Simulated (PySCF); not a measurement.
## NMR shielding calculation of C2H10AlBO

The run: NMR shielding calculation of C2H10AlBO. Method and program: GIAO PBE0/pcSseg-1 NMR shielding, non-relativistic, gas phase (PySCF 2.14.0).

The geometry comes from this level: GFN2-xTB, NEB image 8 of 0 to 8. It belongs to a series of runs on one base structure; here: NEB image 8 of 0 to 8. Figures and captions count atoms from 1; the log counts them from 0 in places.

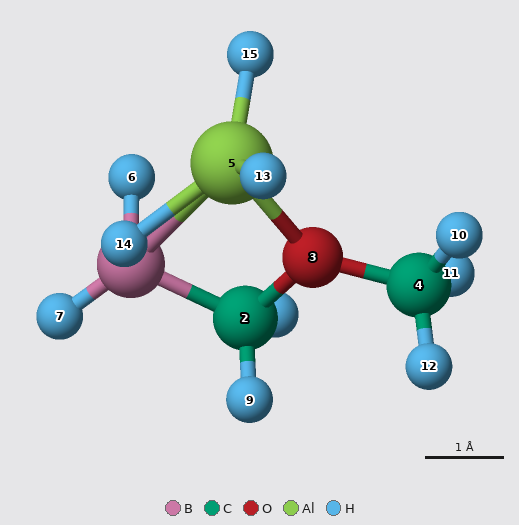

*The structure as given in the input (ball-and-stick view, seen at a tilt; atoms are numbered from 1 in the order of the input). Sticks mark near contacts.*

Bond lengths as drawn: Al–B 2.42 Å, Al–H 1.55 to 1.75 Å, Al–O 1.83 Å, B–C 1.64 Å, B–H 1.18 to 1.34 Å, C–H 1.09 to 1.10 Å and C–O 1.41 to 1.44 Å.

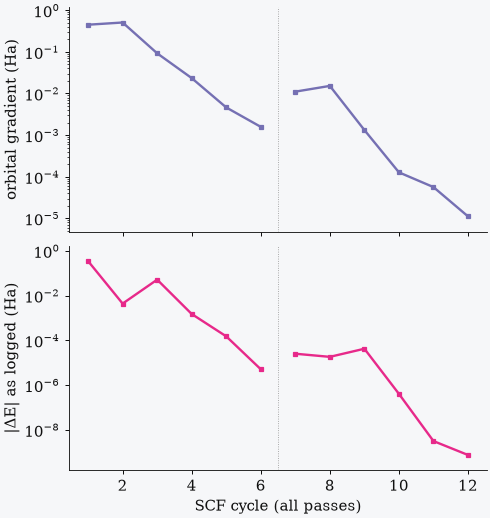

*Convergence of the self-consistent field: orbital gradient and size of the energy change against the SCF cycle. The dotted line marks the change from a coarse to the final integration grid.*

The first 6 cycles use a coarse grid, the final grid takes over at cycle 7, and the field converges after 12 cycles in all.

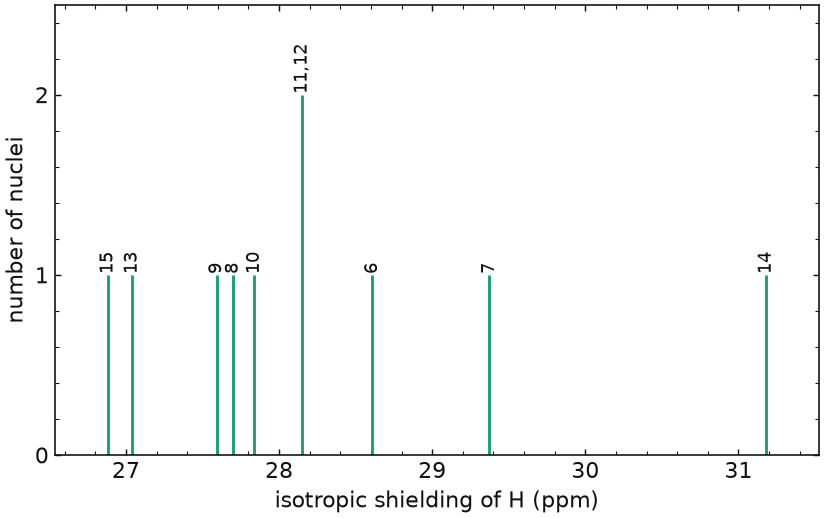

*Isotropic shieldings of the hydrogen nuclei in this fixed geometry, labelled by atom number; shielding grows to the right, so chemical shift grows to the left.*

The least shielded is H15 (26.9 ppm), the most shielded H14 (31.2 ppm).

These pictures come from the run below.

## The input
```
{"job": {"kind": "nmr", "xc": "PBE0", "basis": "pcSseg-1", "pop": false}, "charge": 0, "multiplicity": 1}
B     -0.957800    -0.299200    -1.566500
C     -0.959300    -0.559900     0.050500
O      0.256900     0.066400     0.515100
C      0.533300    -0.085800     1.889200
Al     1.032400     0.906600    -0.911000
H     -0.051900    -0.907000    -2.083800
H     -2.005500    -0.402000    -2.094400
H     -0.927900    -1.621600     0.315400
H     -1.803600    -0.113700     0.587200
H      1.451300     0.461700     2.100000
H      0.672200    -1.141300     2.140300
H     -0.281900     0.324600     2.492300
H      1.320200     2.348900    -0.401500
H     -0.536900     0.965700    -1.690200
H      2.254100     0.064500    -1.364600
```

The first line tells a small driver script what to run in PySCF; the rest is the geometry in Å.

Launched with:
```bash
OMP_NUM_THREADS=1 python <driver script> task.json out
```

## The program's output
```
coarse grid: 12168 points
cycle   1  E = -424.2563595540  dE =  3.453e-01  |g| = 4.485e-01  |ddm| = 3.176e+00
cycle   2  E = -424.2519966809  dE =  4.363e-03  |g| = 5.066e-01  |ddm| = 8.133e-01
cycle   3  E = -424.3032483846  dE = -5.125e-02  |g| = 9.218e-02  |ddm| = 4.131e-01
cycle   4  E = -424.3047422513  dE = -1.494e-03  |g| = 2.339e-02  |ddm| = 8.241e-02
cycle   5  E = -424.3048918617  dE = -1.496e-04  |g| = 4.617e-03  |ddm| = 2.543e-02
cycle   6  E = -424.3048969211  dE = -5.059e-06  |g| = 1.578e-03  |ddm| = 5.029e-03
final grid: 110448 points
cycle   7  E = -424.3435464786  dE = -2.503e-05  |g| = 1.107e-02  |ddm| = 2.352e-02
cycle   8  E = -424.3435283254  dE =  1.815e-05  |g| = 1.520e-02  |ddm| = 1.422e-02
cycle   9  E = -424.3435701732  dE = -4.185e-05  |g| = 1.324e-03  |ddm| = 8.132e-03
cycle  10  E = -424.3435705755  dE = -4.024e-07  |g| = 1.275e-04  |ddm| = 1.200e-03
cycle  11  E = -424.3435705787  dE = -3.121e-09  |g| = 5.642e-05  |ddm| = 1.691e-04
cycle  12  E = -424.3435705794  dE = -7.453e-10  |g| = 1.117e-05  |ddm| = 4.938e-05
converged SCF energy = -424.3435705794

GIAO shielding tensors (ppm)
atom      isotropic    diamagn.    paramagn.     s11        s22        s33       span
  0 B      133.176     193.747     -60.571    115.324    132.330    151.872     36.548
  1 C      105.887     250.656    -144.769     52.290     85.468    179.904    127.613
  2 O      326.840     404.023     -77.183    280.216    337.890    362.413     82.198
  3 C      123.942     244.002    -120.060     91.834     94.270    185.721     93.887
  4 Al     412.762     795.251    -382.489    345.572    417.939    474.776    129.203
  5 H       28.610      30.305      -1.695     26.969     27.451     31.410      4.441
  6 H       29.373      29.062       0.312     26.999     27.742     33.379      6.380
  7 H       27.700      32.036      -4.336     24.329     26.672     32.098      7.769
  8 H       27.592      32.036      -4.444     23.570     26.579     32.627      9.056
  9 H       27.838      28.942      -1.105     23.720     25.472     34.322     10.601
 10 H       28.149      29.120      -0.971     24.505     25.880     34.061      9.557
 11 H       28.150      29.114      -0.963     24.595     25.839     34.018      9.423
 12 H       27.040      29.926      -2.886     24.116     25.208     31.796      7.680
 13 H       31.180      30.393       0.787     29.044     29.572     34.924      5.880
 14 H       26.882      29.706      -2.824     24.117     24.874     31.655      7.539
```

## Key numbers

- outcome: converged
- total energy: −424.343571 hartree
- HOMO: −7.60 eV
- LUMO: −0.43 eV
- dipole moment: 4.12 D
- isotropic shielding, B: 133.2 ppm
- isotropic shielding, C: 105.9 to 123.9 ppm
- isotropic shielding, O: 326.8 ppm
- isotropic shielding, Al: 412.8 ppm
- isotropic shielding, H: 26.9 to 31.2 ppm
- hardware: 1 CPU thread, shared host
- wall time: 19 s
- peak memory: 0.78 GiB

Hardware used: one thread of Arm Neoverse N1. The machine was shared with other jobs.
